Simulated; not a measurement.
# The potential step between two gates: 1T-ZrSSe bilayer, AA

Two oppositely charged gates put a neutral stack in a displacement field D. The voltage between them is D/ε₀ times an electrical distance, shorter than the real one because the stack screens.

How it was computed: unnamed code, plane waves with PAW datasets (the program's set soft_2), PBE-D3(BJ); isolated slab, charged sheets 5 Å from the outer atoms behind model barriers, atoms held. Voltages count from the uncharged case.

```tsv
run	D/ε₀ (V/nm)	step in an electron's potential, upper less lower gate (eV)
run 1	−1.810	−1.613
run 2	0.000	0.000
run 3	0.905	0.806
run 4	1.810	1.612
run 5	2.714	2.417
run 6	3.619	?
```

Q: Estimate the withheld value from the rows shown.

A least-squares line through the 5 rows shown has slope 0.8908 and intercept −0.0004; no row lies more than 0.001 eV off it. The size of the slope, 0.891 nm, is the electrical distance; the sheets are 1.896 nm apart, and screening reaches beyond the outer atoms. At 3.619 it gives 0.8908 × 3.619 + (−0.0004) = 3.223 eV, beyond the rows fitted. Rounding and scatter of the rows alone allow about ±0.001 eV there.

The run itself gives 3.221 eV: a miss of −0.002 eV, or 0.1 % of the value. Screening stays linear to within 1 % over this range.

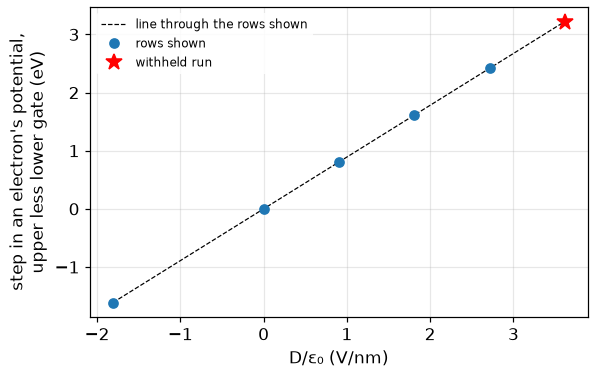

The fit and the withheld run.

Caveats: The gates are model sheets, not atoms.

Measured cost of this study's runs, whether or not they are used above (PBE-D3(BJ), ZrSeS, 6 atoms, cutoff 420 eV), all on 4 threads of Intel Xeon 6975P-C (Granite Rapids), shared host:

| run | k-mesh | runs | wall time |
| --- | --- | --- | --- |
| cell relaxation | 12×12×1 | 1 | 60 s |
| SCF, bands and DOS | 24×24×1 | 3 | 36 to 39 s each |
| SCF and bands | 24×24×1 | 3 | 37 to 41 s each |

[Logs are printed without paths, hosts, clocks, repeated set-up lines and the standing remarks that a program may print on its own settings, such as how far it seeks lower states.]
